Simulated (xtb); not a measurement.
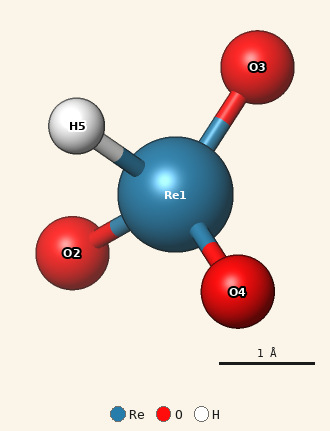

The structure as given in the input (ball-and-stick view, seen at a tilt; atoms are numbered from 1 in the order of the input). Sticks mark near contacts.

Geometry relaxation, with input and output: ReHO₃ (part 1 of 2)

- system: ReHO₃, SMILES [H][Re](=[O])(=[O])=[O]
- method: GFN1-xTB (xtb 6.7.1)

The geometry comes from this level: GFN2-xTB.

### Input (mol.xyz)
```
5
ReO3H
Re     0.08674     0.15083     0.06274
O     -0.07234    -0.15881     1.67671
O      1.55209    -0.12643    -0.64544
O     -0.90950     1.27731    -0.61871
H     -0.65699    -1.14290    -0.47531
```

Run as:
```bash
xtb mol.xyz --gfn 1 --ohess vtight > run.log
```

### Output
```
* xtb version 6.7.1
   ID    Z sym.   atoms
    1   75 Re     1
    2    8 O      2-4
    3    1 H      5

           -------------------------------------------------
          |                Calculation Setup                |
           -------------------------------------------------

          program call               : xtb mol.xyz --gfn 1 --ohess vtight
          coordinate file            : mol.xyz
          omp threads                :                     1

           -------------------------------------------------
          |                 G F N 1 - x T B                 |
           -------------------------------------------------

      * Hamiltonian:
        H0-scaling (s, p, d)           1.850000    2.250000    2.000000
        zeta-weighting                 0.000000
      * Dispersion:
        s8                             2.400000
        a1                             0.630000
        a2                             5.000000
        s9                             0.000000
      * Repulsion:
        kExp                           1.500000
        rExp                           1.000000
      * Coulomb:
        alpha                          2.000000
        third order                    atomic
        anisotropic                    false
      * Halogen bond correction:
        rad-scale                      1.300000
        damping                        0.440000

          ...................................................
          :                      SETUP                      :
          :.................................................:
          :  # basis functions                  24          :
          :  # atomic orbitals                  23          :
          :  # shells                           11          :
          :  # electrons                        26          :
          :  # halogen bonds                     0          :
          :  max. iterations                   250          :
          :  Hamiltonian                  GFN1-xTB          :
          :  restarted?                      false          :
          :  GBSA solvation                  false          :
          :  PC potential                    false          :
          :  electronic temp.          300.0000000     K    :
          :  accuracy                    1.0000000          :
          :  -> integral cutoff          0.2500000E+02      :
          :  -> integral neglect         0.1000000E-07      :
          :  -> SCF convergence          0.1000000E-05 Eh   :
          :  -> wf. convergence          0.2000000E-04 e    :
          :  Broyden damping             0.4000000          :
          :  net charge                          0          :
          :  unpaired electrons                  0          :
          ...................................................

 iter      E             dE          RMSdq      gap      omega  full diag
   1    -16.5861346 -0.165861E+02  0.102E+01    2.94       0.0  T
   2    -15.4110167  0.117512E+01  0.154E+01    3.94       1.0  T
   3    -16.8662662 -0.145525E+01  0.383E+00    3.26       1.0  T
   4    -16.8359326  0.303336E-01  0.227E+00    3.38       1.0  T
   5    -16.8643204 -0.283878E-01  0.665E-01    3.39       1.0  T
   6    -16.8669311 -0.261066E-02  0.238E-02    3.33       1.9  T
   7    -16.8669316 -0.525675E-06  0.161E-02    3.34       2.8  T
   8    -16.8669338 -0.214016E-05  0.441E-03    3.34      10.1  T
   9    -16.8669339 -0.121771E-06  0.114E-03    3.34      39.4  T
  10    -16.8669339 -0.313043E-08  0.714E-04    3.34      62.6  T
  11    -16.8669339 -0.272519E-08  0.192E-04    3.34     232.9  T
  12    -16.8669339 -0.211291E-09  0.167E-05    3.34    2686.0  T

   *** convergence criteria satisfied after 12 iterations ***

         #    Occupation            Energy/Eh            Energy/eV
      -------------------------------------------------------------
         1        2.0000           -0.8639679             -23.5098
       ...           ...                  ...                  ...
         7        2.0000           -0.6371842             -17.3387
         8        2.0000           -0.6371739             -17.3384
         9        2.0000           -0.6201487             -16.8751
        10        2.0000           -0.5937202             -16.1559
        11        2.0000           -0.5937172             -16.1559
        12        2.0000           -0.5842588             -15.8985
        13        2.0000           -0.5723696             -15.5750 (HOMO)
        14                         -0.4497213             -12.2375 (LUMO)
        15                         -0.4497104             -12.2372
        16                         -0.4105125             -11.1706
        17                         -0.3042492              -8.2790
        18                         -0.3042365              -8.2787
       ...                                ...                  ...
        23                          0.6804172              18.5151
      -------------------------------------------------------------
                  HL-Gap            0.1226482 Eh            3.3374 eV
             Fermi-level           -0.5110455 Eh          -13.9063 eV

 SCC (total)                   0 d,  0 h,  0 min,  0.005 sec
 SCC setup                      ...        0 min,  0.000 sec (  1.377%)
 Dispersion                     ...        0 min,  0.000 sec (  0.573%)
 classical contributions        ...        0 min,  0.000 sec (  0.237%)
 integral evaluation            ...        0 min,  0.001 sec ( 21.675%)
 iterations                     ...        0 min,  0.002 sec ( 38.323%)
 molecular gradient             ...        0 min,  0.002 sec ( 34.994%)
 printout                       ...        0 min,  0.000 sec (  2.609%)

         :::::::::::::::::::::::::::::::::::::::::::::::::::::
         ::                     SUMMARY                     ::
         :::::::::::::::::::::::::::::::::::::::::::::::::::::
         :: total energy             -16.768031954287 Eh    ::
         :: gradient norm              0.021356553656 Eh/a0 ::
         :: HOMO-LUMO gap              3.337428725244 eV    ::
         ::.................................................::
         :: SCC energy               -16.866933892659 Eh    ::
         :: -> electrostatic           0.204401618896 Eh    ::
         :: repulsion energy           0.100173265809 Eh    ::
         :: dispersion energy         -0.001271327437 Eh    ::
         :: halogen bond corr.         0.000000000000 Eh    ::
         :: add. restraining           0.000000000000 Eh    ::
         :: total charge               0.000000000000 e     ::
         :::::::::::::::::::::::::::::::::::::::::::::::::::::

      -----------------------------------------------------------
     |                   =====================                   |
     |                        A N C O P T                        |
     |                   =====================                   |
     |               Approximate Normal Coordinate               |
     |                Rational Function Optimizer                |
      -----------------------------------------------------------
      -----------------------------------------------------------
     |                   =====================                   |
     |                        A N C O P T                        |
     |                   =====================                   |
     |               Approximate Normal Coordinate               |
     |                Rational Function Optimizer                |
      -----------------------------------------------------------

          ...................................................
          :                      SETUP                      :
          :.................................................:
          :   optimization level         verytight          :
          :   max. optcycles                   200          :
          :   ANC micro-cycles                  20          :
          :   degrees of freedom                 9          :
          :.................................................:
          :   RF solver                   davidson          :
          :   write xtbopt.log                true          :
          :   linear?                        false          :
          :   energy convergence         0.1000000E-06 Eh   :
          :   grad. convergence          0.2000000E-03 Eh/α :
          :   maxmium RF displ.          1.0000000          :
          :   Hlow (freq-cutoff)         0.1000000E-01      :
          :   Hmax (freq-cutoff)         5.0000000          :
          :   S6 in model hess.         20.0000000          :
          ...................................................

generating ANC from exact Hessian ...
Using Lindh-Hessian (1995)
 Shifting diagonal of input Hessian by    0.0000000000000000
 Lowest  eigenvalues of input Hessian
    0.000000    0.000000    0.000000    0.000000    0.000000    0.000000
    0.026367    0.026373    0.035633    0.162916    0.162955    0.299464
    0.723404    1.761563    1.761828
 Highest eigenvalues
    0.162916    0.162955    0.299464    0.723404    1.761563    1.761828

........................................................................
.............................. CYCLE    1 ..............................
........................................................................

 iter      E             dE          RMSdq      gap      omega  full diag
   1    -16.8669339 -0.168669E+02  0.246E-08    3.34       0.0  T
   2    -16.8669339 -0.710543E-14  0.567E-08    3.34  100000.0  T
   3    -16.8669339  0.106581E-13  0.233E-09    3.34  100000.0  T
     SCC iter.                  ...        0 min,  0.001 sec
     gradient                   ...        0 min,  0.002 sec
 * total energy  :   -16.7680320 Eh     change       -0.1541878E-11 Eh
   gradient norm :     0.0213566 Eh/α   predicted     0.0000000E+00 (-100.00%)
   displ. norm   :     0.0563206 α      lambda       -0.8780333E-03
   maximum displ.:     0.0368534 α      in ANC's #3, #6, #7, ...

........................................................................
.............................. CYCLE    2 ..............................
........................................................................

 iter      E             dE          RMSdq      gap      omega  full diag
   1    -16.8707210 -0.168707E+02  0.161E-01    3.35       0.0  T
   2    -16.8701963  0.524725E-03  0.326E-01    3.38       1.0  T
   3    -16.8708468 -0.650478E-03  0.471E-02    3.37       1.0  T
   4    -16.8708527 -0.589139E-05  0.260E-02    3.37       1.7  T
   5    -16.8708551 -0.241274E-05  0.479E-04    3.37      93.3  T
   6    -16.8708551 -0.389022E-11  0.360E-04    3.37     124.2  T
   7    -16.8708551 -0.117346E-08  0.110E-04    3.37     405.4  T
   8    -16.8708551 -0.972733E-11  0.168E-07    3.37  100000.0  T
     SCC iter.                  ...        0 min,  0.001 sec
     gradient                   ...        0 min,  0.002 sec
 * total energy  :   -16.7684975 Eh     change       -0.4655375E-03 Eh
   gradient norm :     0.0020834 Eh/α   predicted    -0.4404099E-03 (  -5.40%)
   displ. norm   :     0.0073176 α      lambda       -0.8186737E-05
   maximum displ.:     0.0065000 α      in ANC's #3, #7, #6, ...

........................................................................
.............................. CYCLE    3 ..............................
........................................................................

 iter      E             dE          RMSdq      gap      omega  full diag
   1    -16.8715082 -0.168715E+02  0.237E-02    3.38       0.0  T
   2    -16.8714960  0.122390E-04  0.495E-02    3.38       1.0  T
   3    -16.8715107 -0.147336E-04  0.607E-03    3.37       7.4  T
   4    -16.8715108 -0.124009E-06  0.270E-03    3.37      16.6  T
   5    -16.8715109 -0.220629E-07  0.145E-04    3.37     309.1  T
   6    -16.8715109 -0.187594E-09  0.507E-05    3.37     882.2  T
     SCC iter.                  ...        0 min,  0.001 sec
     gradient                   ...        0 min,  0.002 sec
 * total energy  :   -16.7685016 Eh     change       -0.4124856E-05 Eh
   gradient norm :     0.0000884 Eh/α   predicted    -0.4092987E-05 (  -0.77%)
   displ. norm   :     0.0008339 α      lambda       -0.3439063E-07
   maximum displ.:     0.0007141 α      in ANC's #3, #6, #7, ...

........................................................................
.............................. CYCLE    4 ..............................
........................................................................

 iter      E             dE          RMSdq      gap      omega  full diag
   1    -16.8715051 -0.168715E+02  0.274E-03    3.37       0.0  T
   2    -16.8715051 -0.309101E-07  0.793E-04    3.38      56.4  T
   3    -16.8715051  0.955787E-10  0.816E-04    3.37      54.8  T
   4    -16.8715051 -0.356984E-08  0.137E-04    3.37     326.8  T
   5    -16.8715051  0.416627E-10  0.934E-05    3.37     478.6  T
     SCC iter.                  ...        0 min,  0.001 sec
     gradient                   ...        0 min,  0.002 sec
 * total energy  :   -16.7685016 Eh     change       -0.1235049E-07 Eh
   gradient norm :     0.0000437 Eh/α   predicted    -0.1652810E-07 (  33.83%)
   displ. norm   :     0.0003319 α      lambda       -0.8358862E-08
   maximum displ.:     0.0003061 α      in ANC's #3, #6, #7, ...

   *** GEOMETRY OPTIMIZATION CONVERGED AFTER 4 ITERATIONS ***

------------------------------------------------------------------------
 total energy gain   :        -0.0004697 Eh       -0.2947 kcal/mol
 total RMSD          :         0.0280068 a0        0.0148 Å
 total power (kW/mol):        -0.3082827 (step)  -73.3131 (real)
------------------------------------------------------------------------

 ANCopt (total)                0 d,  0 h,  0 min,  0.017 sec
 optimizer setup                ...        0 min,  0.000 sec (  0.467%)
 model hessian                  ...        0 min,  0.000 sec (  0.531%)
 ANC generation                 ...        0 min,  0.000 sec (  0.394%)
 coordinate transformation      ...        0 min,  0.000 sec (  0.156%)
 single point calculation       ...        0 min,  0.016 sec ( 94.752%)
 optimization log               ...        0 min,  0.000 sec (  1.242%)
 hessian update                 ...        0 min,  0.000 sec (  0.096%)
 rational function              ...        0 min,  0.000 sec (  1.313%)

================
 final structure:
================
5
 xtb: 6.7.1
Re           0.09026378980312        0.15700463069630        0.06530798998123
O           -0.06802597425407       -0.15114103395109        1.67163909474653
O            1.54880660236716       -0.11903417986703       -0.63951272260629
O           -0.90135032510639        1.27819423150720       -0.61289077182475
H           -0.66969409280982       -1.16502364838539       -0.48455359029671

 Bond Distances (Angstroems)
 ---------------------------
Re1-O2=1.6433        Re1-O3=1.6433        Re1-O4=1.6433        Re1-H5=1.6210        O2-Re1=1.6433        O3-Re1=1.6433
O4-Re1=1.6433        H5-Re1=1.6210
 Re H  Rav=1.6210 sigma=0.0000  Rmin=1.6210  Rmax=1.6210     1
 Re O  Rav=1.6433 sigma=0.0000  Rmin=1.6433  Rmax=1.6433     3

 selected bond angles (degree)
 --------------------
O3-Re1-O2=118.25               O4-Re1-O2=118.25               O4-Re1-O3=118.24               H5-Re1-O2= 97.67
H5-Re1-O3= 97.68               H5-Re1-O4= 97.67

 selected dihedral angles (degree)
 ---------------------------------

           -------------------------------------------------
          |                Final Singlepoint                |
           -------------------------------------------------
```

The xtb run behind this (5 atoms in its input) needed 0.19 s of wall time on one thread of Intel Xeon Platinum 8259CL (Skylake/Cascade Lake). The host was shared with other jobs.
